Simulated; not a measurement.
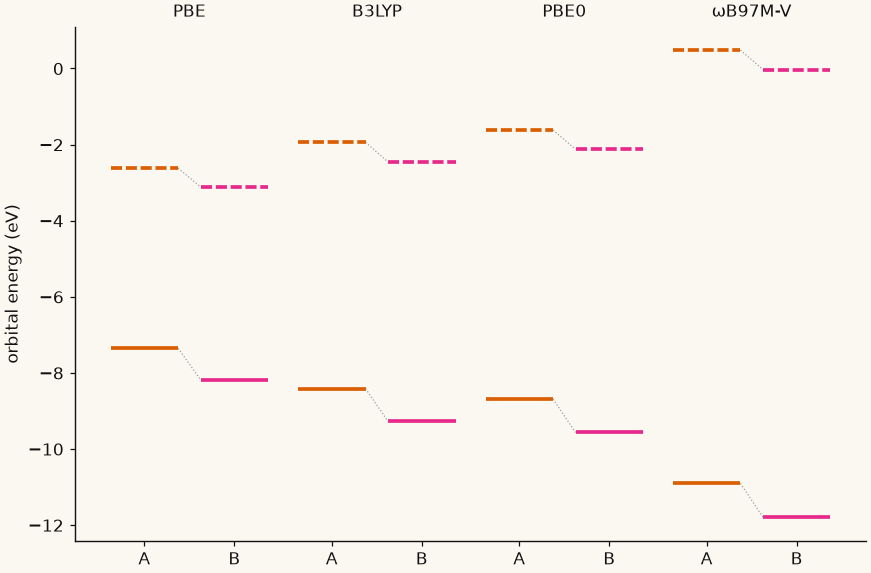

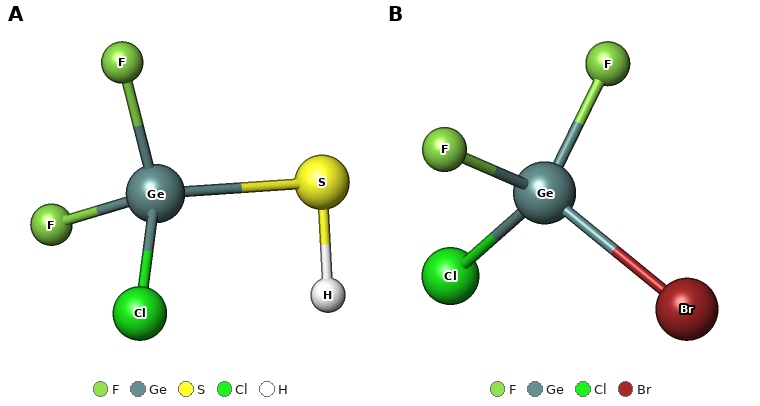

One change: A, GeHSClF₂ (SMILES [F][Ge]([F])([SH])[Cl]), becomes B, GeBrClF₂ (SMILES [F][Ge]([F])([Cl])[Br]). SH on Ge is replaced by Br. HOMO (solid) and LUMO (dashed) computed in def2-TZVPP at PBE0-D4/def2-TZVP geometries, both minima by their frequencies, gas phase. Empty levels above zero depend strongly on the basis.

What does the change do to HOMO and LUMO?

PBE: the HOMO falls by 0.83 eV, the LUMO falls by 0.49 eV, and the separation goes from 4.73 to 5.07 eV. B3LYP: the HOMO falls by 0.86 eV, the LUMO falls by 0.52 eV, and the separation goes from 6.48 to 6.82 eV. PBE0: the HOMO falls by 0.88 eV, the LUMO falls by 0.51 eV, and the separation goes from 7.07 to 7.44 eV. ωB97M-V: the HOMO falls by 0.89 eV, the LUMO falls by 0.51 eV, and the separation goes from 11.38 to 11.77 eV.

Do the functionals agree on the effect?

They agree on the direction for both levels; the HOMO shift lies between −0.89 and −0.83 eV and the LUMO shift between −0.52 and −0.49 eV, while the separations themselves differ by up to 6.7 eV between functionals.
